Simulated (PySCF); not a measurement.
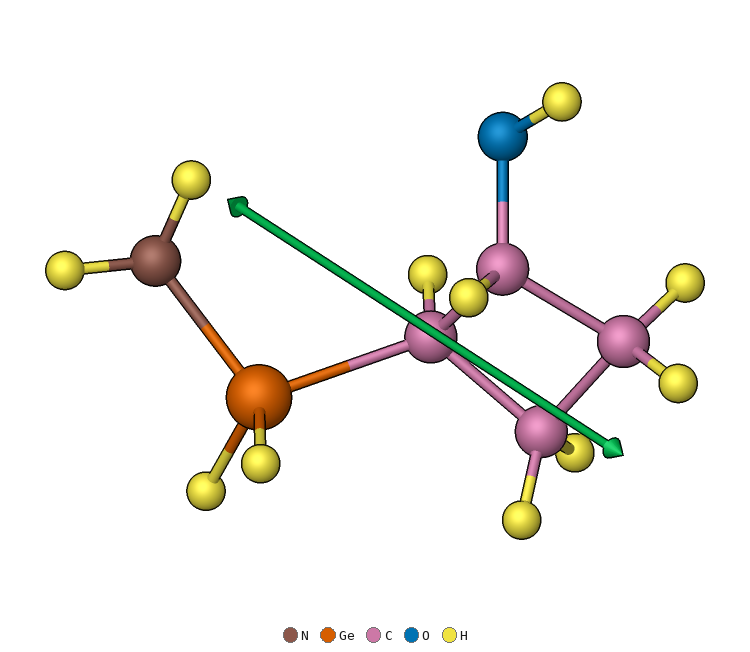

The double arrow shows the direction of the transition dipole to excited singlet state 4 (its length means nothing). The computed structure is the end point of a GFN2-xTB optimisation. No frequency run is at hand to confirm it as a minimum. Level of theory: TDDFT ωB97X-D/def2-SVPD, vertical, gas phase, core orbitals frozen in the response (PySCF 2.14.0).

### Give its energy, strength and character.

7.53 eV (165 nm), oscillator strength 0.035, of mixed character, with the largest part HOMO → LUMO+2 (weight 0.35); transition dipole 1.10 D.

The geometry is semi-empirical. Around Ge such bond lengths and angles can be off by a tenth of an ångström or more and by several degrees, and values that hang on the shape move with them.

Timing: the TDDFT wB97X-D/def2-SVPD run behind this (18 atoms in its input) took 2 min (wall time) on one thread of Arm Neoverse N1, with a peak memory of 1.2 GiB. The host was shared, so the time is rough.
